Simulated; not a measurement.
**Run report: DyCu, single-point calculation (part 1 of 2)**

DyCu (Pm-3m, 2 atoms in the cell), computed with DFT PBE+U by linear response, scalar-relativistic, plane waves, PAW.

The run did not end well. It belongs to a series of runs on one base structure; here: U by self-consistent.

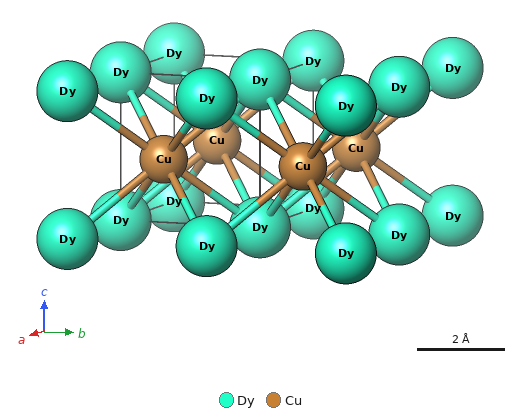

Fig. 1: The input geometry (ball-and-stick view of the cell of the calculation, repeated 2 × 2 × 1, seen slightly off an axis). Near neighbours in the crystal (not all of them lie inside the picture): Dy has 8 Cu at 3.00 Å; Cu has 8 Dy at 3.00 Å.

Outcome:

```csv
quantity,value
outcome,stopped at the time limit
space group (tolerance 0.01 Å),Pm-3m (221)
hardware,"4 threads of Arm Neoverse V2, 24 GiB of memory available, shared host"
wall time,5.2 min (CPU time 20 min)
peak memory,1 GiB
```

Diagnosis:

The run was cut off by its time limit, so the output is incomplete. Warnings of the run: the SCF threshold is looser than advised for the printed stress.

Input:
```yaml
crystal:
  lattice:
    - [3.460001782, 0.0, 0.0]
    - [0.0, 3.460001782, 0.0]
    - [0.0, 0.0, 3.460001782]
  atoms:
    - { symbol: Dy, position: [0.0, 0.0, 0.0], spin: 5.0 }
    - { symbol: Cu, position: [0.5, 0.5, 0.5] }
basis:
  ecutwfc: 420
  ecutrho_ratio: 4
kpoints:
  mp_grid: { grid: [8, 8, 8] }
hamiltonian:
  xc: pbe
  hubbard:
    sites: [{ species: Dy, l: f, u_eff: self-consistent, starting_u: 6.0 }]
    lr: { qmesh: [2, 2, 2], max_cycles: 8 }
scf:
  occupations: { method: gaussian, width: 0.05 }
output:
  forces: true
  stress: true
  eigenvalues: true
  populations: true
  hubbard: { sites: [{ species: Dy, l: f }] }
  dos: { projected: true, de: 0.02 }
  write_density: true
  write_potential: true
  elf: true
  volumetric_format: npy
magnetization:
  spin_polarized: true
checkpoint:
  read: start.run
  write: ck
  compress: false
  write_wavefunctions: false
  write_every: 100000
```

Launch command:
```bash
dft run input.yaml --threads 4 --pin off --max-ram 6144MiB --backend cpu --events-out ev --progress --plain --runs-dir out
```

Output:
```
Warning: output.stress: scf.convergence.dr2_threshold = 1e-7 eV (the SCF's general default) is looser than the 2e-10 eV advised for a printed stress (1e-10 eV for each atom of the cell: 2). What an SCF threshold leaves in a stress goes as its square root, and in the free energy as the threshold itself, and one threshold admits the most on a small cell: of the crystals measured, under no hybrid functional and no lock of the moments, on runs that ended without the residual-converged pass, on stresses that held no estimate of that error, the worst erred by over 100 MPa in a component at 1e-7 eV an atom and by under 5 at 1e-10. Set scf.convergence.dr2_threshold to 2e-10 eV or tighter. The threshold is an SCF's pass mark: one that does not reach it within its budget of iterations ends unconverged, or closes short of it on a stop that the run arms, and scf.convergence.dr2_threshold's page says what that costs each kind of run
Warning: checkpoint.read: the saved state's DFT+U term is not this run's: `term`: saved at its own U and V, current at U and V computed by this input's settings. As far as this difference goes, the run starts from the state. It converges under its own deck, and can end on the saved state's solution where another lies lower in energy: compare its result with that of a run that reads no state
checkpoint.read: the saved state is not known to keep all of this run's symmetry; the run is made under 12 of its 48 symmetry operations, on 65 k-points of its mesh in the place of 35
Dy: projections on atomic orbitals take those of the free atom [Kr 4d10] 4f10 5s2 5p6 5d0 6s2, of charge +0.00 (hamiltonian.pseudopotentials.projection_atoms); the dataset's partial waves leave at most 3.1e-4 of an orbital's norm unspanned inside its sphere
Cu: projections on atomic orbitals take those of the free atom [Ne] 3s2 3p6 3d10 4s1, of charge +0.00 (hamiltonian.pseudopotentials.projection_atoms); the dataset's partial waves leave at most 2.0e-6 of an orbital's norm unspanned inside its sphere
Engine: dft, aarch64-unknown-linux-gnu
Pseudopotentials: kind: paw
Pseudopotential: Dy, paw, valence charge 20, recommended cutoff 420 eV (normal), Dy.paw
Pseudopotential: Cu, paw, valence charge 19, recommended cutoff 420 eV (normal), Cu.paw
Functional definition: PBE
  parameter kappa = 0.804
  parameter beta = 0.06672455060314922
  exchange = pbe_x(kappa = kappa, mu = beta*pi^2/3)
  correlation = pbe_c(beta = beta)
davidson cushion auto → off  (block headroom 5 ≥ Hubbard manifold empty extent 3; pin scf.eigensolver.cushion to override)
LR-U cycle 1: input U_eff = [6.000] eV
Crystal: 2 atoms, lattice volume = 41.422 Å³
Basis set: ecut = 420 eV, 799 PW (Γ), exchange–correlation on 48×48×48 points (8 copies of the dense FFT grid, shifted against one another)
Bands: 27, of which v1, the nominal top of the filled ones, is band 20 counted from 1 (19 counted from 0)
Symmetry: 12 space group operations
k-points: 65 of 512
Non-local potential: Dy, projectors of the file, l = 0: 3, l = 1: 2, l = 2: 2, l = 3: 3
Non-local potential: Cu, projectors of the file, l = 0: 3, l = 1: 2, l = 2: 3, l = 3: 1
PAW form: soft (Blöchl's): semilocal exchange-correlation on the pseudo side does not see the compensation charge
PAW one-centre angular grid: Dy, 590 points (default); XC on 64 Gauss nodes
PAW one-centre angular grid: Cu, 590 points (default); XC on 64 Gauss nodes
Initial density: read from a saved state, or passed on in memory by an earlier SCF of this step, an earlier step, the calling program or the single point that the run made first
Starting moments: Σ|m| = 5 μB on 1 of 2 sites; this step starts from the density that it was given
Initial wavefunctions: pseudopotential atomic-orbital guess
Functional: x = pbe(κ = 0.804, μ = 0.2195149727645171), c = pbe(β = 0.06672455060314922)
iter 1 solved again at ethr=2.21e-5 eV; its pass at ethr=1.00e-1 eV (dr2=8.63e-3 eV) is discarded
SCF iter   1: F=—  HF=-17230.293766 eV  |F-HF|=—  |Δ(HF+E_count)|=         —  Δρ=3.45e-6 (↑3.45e-6 ↓3.22e-6)  dr2=1.20e-8  dr2_m=9.19e-10  M=5.206 μB ∫|m|=5.215 μB  β_m=0.30  ethr=2.21e-5  ⟨swp⟩=7.1  Hψ=25776  notcnv=2
eigensolver tolerance schedule: the retry pair's looser diagonalisation over-reported the residual by 717702.07 of it (diagonalisation noise at an unbounded share of the residual, at the tolerance the schedule requests for it); recorded, not acted on — ethr = c·dr2/N_el stays at c = 1.0e-1
preconditioner: auto → Kerker (q_TF=auto, 2.701 Å⁻¹)  [metal: Δε(μ)=0.007 eV  Ē_g=11.350 eV  σ=0.050 eV  W_gap=0.08  n_scr=18 (ndim 8)  ℏωp=31.1 eV  f_vac=0.000  D(μ)=1.40/eV (n_scr^D=6)]
spin=Collinear: Kerker preconditioning applied to the charge; magnetization (m = ρ↑ − ρ↓) channel mixes plain (no charge-response kernel on spin).
SCF iter   2: F=—  HF=-17230.293770 eV  |F-HF|=—  |Δ(HF+E_count)|=   3.35e-6  Δρ=1.40e-6 (↑1.40e-6 ↓6.77e-7)  dr2=1.34e-9  dr2_m=1.49e-10  M=5.206 μB ∫|m|=5.215 μB  β_m=0.26  ethr=3.08e-11  ⟨swp⟩=7.1  Hψ=15413  notcnv=0
SCF iter   3: F=—  HF=-17230.293770 eV  |F-HF|=—  |Δ(HF+E_count)|=  5.02e-10  Δρ=9.50e-7 (↑9.50e-7 ↓5.62e-7)  dr2=6.51e-10  dr2_m=8.36e-11  M=5.206 μB ∫|m|=5.215 μB  β_m=0.46  ethr=3.42e-12  ⟨swp⟩=3.2  Hψ=6797  notcnv=0  defer=2
SCF iter   4: F=—  HF=-17230.293770 eV  |F-HF|=—  |Δ(HF+E_count)|=  1.56e-10  Δρ=5.18e-7 (↑5.18e-7 ↓4.46e-7)  dr2=2.34e-10  dr2_m=3.08e-11  M=5.206 μB ∫|m|=5.215 μB  β_m=0.60  ethr=1.67e-12  ⟨swp⟩=3.0  Hψ=6692  notcnv=0  defer=2
SCF iter   5: F=—  HF=-17230.293770 eV  |F-HF|=—  |Δ(HF+E_count)|=  3.64e-12  Δρ=4.30e-7 (↑4.30e-7 ↓3.21e-7)  dr2=1.77e-10  dr2_m=1.59e-11  M=5.206 μB ∫|m|=5.215 μB  β_m=0.54  ethr=1.35e-12 (applied; sched 1.00e-12)  ⟨swp⟩=2.3  Hψ=6089  notcnv=0
SCF iter   6: F=—  HF=-17230.293770 eV  |F-HF|=—  |Δ(HF+E_count)|=  2.18e-11  Δρ=2.58e-7 (↑2.58e-7 ↓2.31e-7)  dr2=7.58e-11  dr2_m=5.62e-12  M=5.206 μB ∫|m|=5.215 μB  β_m=0.62  ethr=1.09e-12 (applied; sched 1.00e-12)  ⟨swp⟩=2.1  Hψ=6069  notcnv=0
SCF iter   7: F=—  HF=-17230.293770 eV  |F-HF|=—  |Δ(HF+E_count)|=  3.64e-12  Δρ=1.79e-7 (↑1.79e-7 ↓1.62e-7)  dr2=3.83e-11  dr2_m=2.77e-12  M=5.206 μB ∫|m|=5.215 μB  β_m=0.58  ethr=1.09e-12 (applied; sched 1.00e-12)  ⟨swp⟩=2.0  Hψ=6054  notcnv=0
SCF iter   8: F=—  HF=-17230.293770 eV  |F-HF|=—  |Δ(HF+E_count)|=    0.00e0  Δρ=1.02e-7 (↑1.02e-7 ↓9.33e-8)  dr2=1.02e-11  dr2_m=1.08e-12  M=5.206 μB ∫|m|=5.215 μB  β_m=0.58  ethr=1.09e-12 (applied; sched 1.00e-12)  ⟨swp⟩=2.0  Hψ=6054  notcnv=0
SCF iter   9: F=-17230.293770 eV  HF=-17230.293770 eV  |F-HF|=3.64e-12  |Δ(HF+E_count)|=    0.00e0  Δρ=7.59e-8 (↑7.59e-8 ↓7.14e-8)  dr2=6.28e-12  dr2_m=6.03e-13  M=5.206 μB ∫|m|=5.215 μB  ethr=1.09e-12 (applied; sched 1.00e-12)  ⟨swp⟩=2.0  Hψ=6052  notcnv=0
SCF 1 converged in 9 iterations: F = -17230.293770 eV  dr2 = 6.28e-12
  greatest PAW one-centre occupation: 1.001 electrons in one spin orbital (limit 2), on the Dy atom at site 0 (counted from 0), in its partial waves of l = 0
NSCF: frozen V_eff on 65 k-points
NSCF: frozen V_eff on 300 k-points
DFPT response loops at q = (0, 0, -0.5) (fractional): preconditioner auto → Kerker (q_TF=auto, 2.701 Å⁻¹) (partly filled bands, converged f_vac=0.000); β = 1.00, the filter's whole step (`scf.mixing.beta` (0.30) is not read by the response loops under this deck's `scf.mixing.preconditioner`; to damp them name `kerker` or `kerker_dos`, under which they read `scf.mixing.beta`, and type it under 1.00, their step now; both keys bind the ground state too); Broyden in place of MSR1
NSCF: frozen V_eff on 300 k-points
DFPT response loops at q = (0, -0.5, -0.5) (fractional): mixed as the last ones told, above
NSCF: frozen V_eff on 65 k-points
DFPT response loops at q = (0, 0, 0) (fractional): mixed as the last ones told, above
NSCF: frozen V_eff on 130 k-points
DFPT response loops at q = (-0.5, -0.5, -0.5) (fractional): mixed as the last ones told, above
LR-U cycle 1: largest |computed − input| of the U and V asked for = 5.4932 eV
LR-U cycle 2: input U_eff = [0.507] eV
Initial density: handed on by an earlier stage of this run
Initial wavefunctions: pseudopotential atomic-orbital guess (no wavefunctions were taken with the density)
iter 1 solved again at ethr=6.99e-2 eV; its pass at ethr=1.00e-1 eV (dr2=2.72e1 eV) is discarded
```
